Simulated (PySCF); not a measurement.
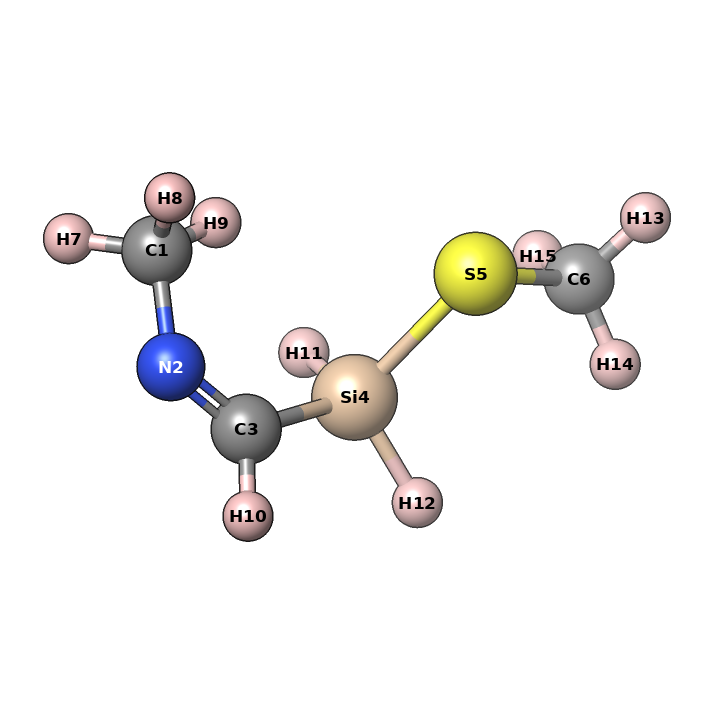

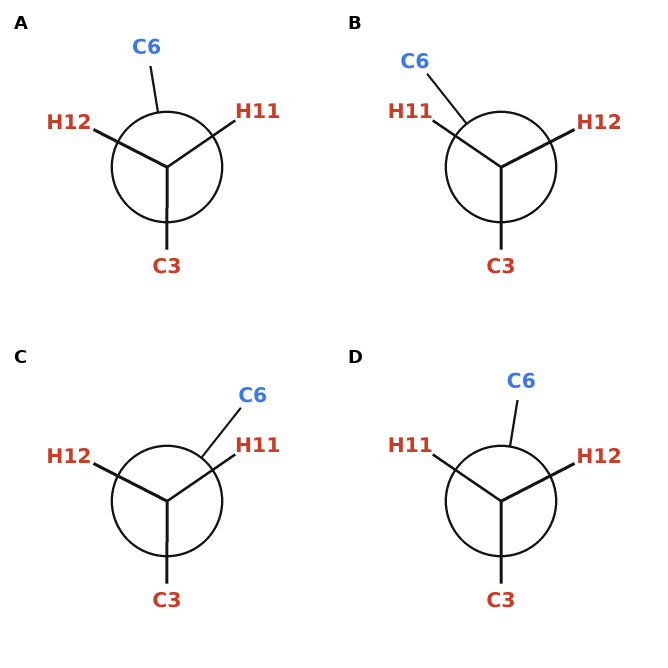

Atoms fade into the background with distance from the viewer. Bonds that would overlap in a projection are set slightly apart. Geometry: an end point of a reaction path computed with GFN2-xTB.

Which Newman projection shows the view along Si4–S5, with Si4 in front?

Answer. A. The torsion angle C3–Si4–S5–C6 is 171°, antiperiplanar (anti).

The PBE0/pcSseg-1 NMR shielding run behind this (15 atoms in its input) needed 16 s on one thread of Arm Neoverse V1, with a peak memory of 0.74 GiB. The host was shared with other jobs.
